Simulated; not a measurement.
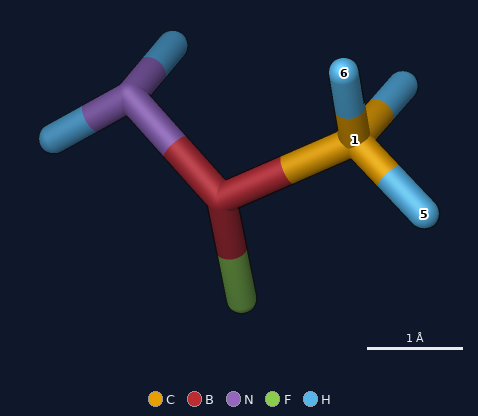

Figure 1. The input geometry (stick view, seen at a tilt; atoms are numbered from 1 in the order of the input).

## CH₅BFN (charge −1): single-point calculation

The run: single-point calculation of CH₅BFN, charge −1, multiplicity 2. Method and program: PBE0/def2-SVP, UKS, dispersion D4.

The geometry was optimised with r2SCAN/def2-SVP.

## The input
```yaml
basis:
  gaussian:
    orbitals: def2-SVP
crystal:
  periodic: [false, false, false]
  atoms:
    - {symbol: C, position_ang: [-0.274571, 1.014051, -0.531712]}
    - {symbol: B, position_ang: [0.564769, -0.347765, -0.318828]}
    - {symbol: N, position_ang: [0.604646, -0.774826, 1.132728]}
    - {symbol: F, position_ang: [0.110389, -1.387334, -1.222535]}
    - {symbol: H, position_ang: [-0.336948, 1.333390, -1.589574]}
    - {symbol: H, position_ang: [0.128126, 1.863094, 0.050848]}
    - {symbol: H, position_ang: [-1.339934, 0.880514, -0.189825]}
    - {symbol: H, position_ang: [1.006872, -1.714664, 1.190120]}
    - {symbol: H, position_ang: [-0.374849, -0.912761, 1.461577]}
total_charge: -1
magnetization:
  spin_polarized: true
  initial_magnetization: 1
hamiltonian:
  xc: pbe0
  dispersion: d4
```

Hardware: 1 thread of Arm Neoverse V2, 112 GiB of memory available, shared host.

Launch command:
```bash
dft run job.yaml --threads 1 --pin off --max-ram 3480MiB --events-out events.jsonl --progress --plain --runs-dir runs
```

## What the program printed
```
Functional definition: PBE0
  name "PBE0"
  parameter a = 0.25
  parameter kappa = 0.804
  parameter beta = 0.06672455060314922
  exchange = (1 - a)*pbe_x(kappa = kappa, mu = beta*pi^2/3) + a*exact_x
  correlation = pbe_c(beta = beta)
821 factors; integrals over basis functions are off by at most 1.3e-3 eV
mean field evaluation 1: about -5987.4250 eV, gradient 2.9e1 eV
mean field evaluation 2: about -5984.7413 eV, gradient 3.9e1 eV
mean field evaluation 4: about -5991.3408 eV, gradient 1.5e0 eV
mean field evaluation 8: about -5991.5488 eV, gradient 2.1e-1 eV
mean field evaluation 16: about -5991.5491 eV, gradient 1.9e-4 eV
mean field -5991.54906085 eV, -220.1853667686 hartree, gradient 5.4e-5 eV, S^2 0.752417; 0 other end points of the search recorded, 0 dependent functions left out
reference -5991.54908565 eV, -220.1853676798 hartree; 17, 16 occupied and 64, 65 virtual orbitals, 821 factors
Total energy: -5991.66964475 eV, -220.1897981450 hartree
```

## Results in brief

```csv
quantity,value
outcome,converged
total energy,−220.189798 hartree
SCF energy,−220.185368 hartree
dispersion energy,−0.004430 hartree
basis functions,81
⟨S²⟩,0.752
SCF solution under orbital rotations,stable
wall time,3.6 s
peak memory,0.17 GiB
```
